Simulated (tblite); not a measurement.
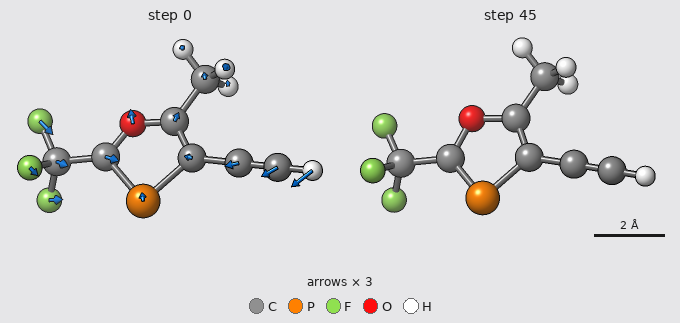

The structure of C₇H₄F₃OP before (left) and after (right) a relaxation, at one scale. The blue arrows give the displacements, magnified 3 times.

The picture is a ball-and-stick view, seen at a tilt.

Computed with tblite 0.8.0, GFN2-xTB geometry optimisation, gas phase. 

Question: Summarise the run.

Answer: After 45 geometry steps the energy has fallen by 36.0 kcal/mol. The largest move after the best rigid fit is that of an H atom, 0.26 Å. Largest moves by element: H 0.26 Å, F 0.20 Å, C 0.19 Å, O 0.16 Å, P 0.10 Å. Near-neighbour distances that change, for instance: C–P 1.941 → 1.716 Å, C–P 1.878 → 1.781 Å, C–O 1.255 → 1.349 Å, C–F 1.401 → 1.335 Å. Among the angles between lasting bonds that change: C–O–C 125.6° → 111.3°, P–C–O 103.8° → 116.5°, C–C–O 128.2° → 116.9°.

Run time: the GFN2-xTB geometry optimisation behind this (16 atoms in its input) needed 0.4 s on one thread of Arm Neoverse V1, with a peak memory of 0.18 GiB. The host was shared with other jobs.
